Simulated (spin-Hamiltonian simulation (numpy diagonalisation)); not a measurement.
# EPR spectrum of Ti³⁺

The curve is the simulated first-derivative EPR signal of Ti³⁺ in a powder at 9.3 GHz. The parameters are chosen ones, not those of a real sample.

| parameter | value |
| --- | --- |
| electron spin S | 1/2 |
| g along x, y, z | 1.9358, 1.9943, 1.9438 |
| A(⁴⁷Ti) along x, y, z (MHz) | 19.7, 19.7, 49.1 |
| isotopes | natural (7.4 % ⁴⁷Ti) |
| microwave frequency (GHz) | 9.3 |
| line width, peak to peak (mT) | 0.8 |

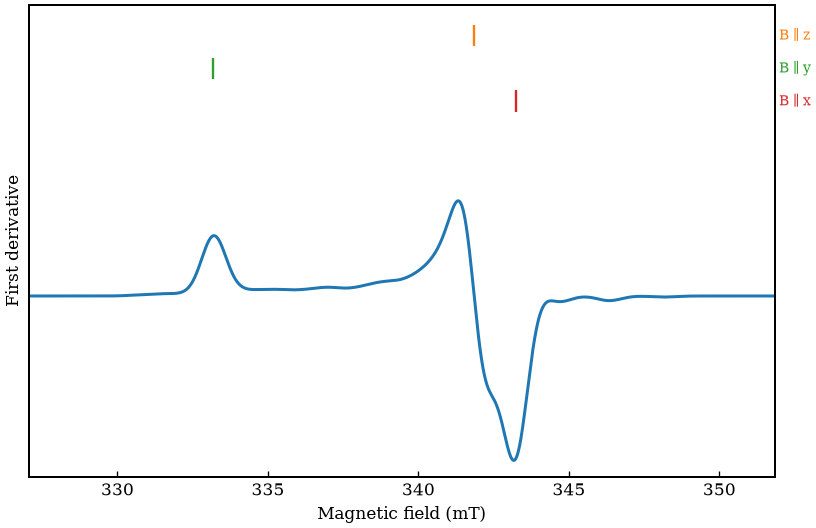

The marks above the curve show where single crystallites absorb with the field along the named axis, hyperfine splitting left out. The main signal is spread out because g depends on direction. It starts near 333.2 mT, where crystallites with the axis of largest g (1.9943) along the field absorb, and ends near 343.3 mT (g = 1.9358). Only 7.4 % of Ti atoms are ⁴⁷Ti and 5.4 % are ⁴⁹Ti; the others have no nuclear spin. The weak lines on both sides come from these two isotopes.
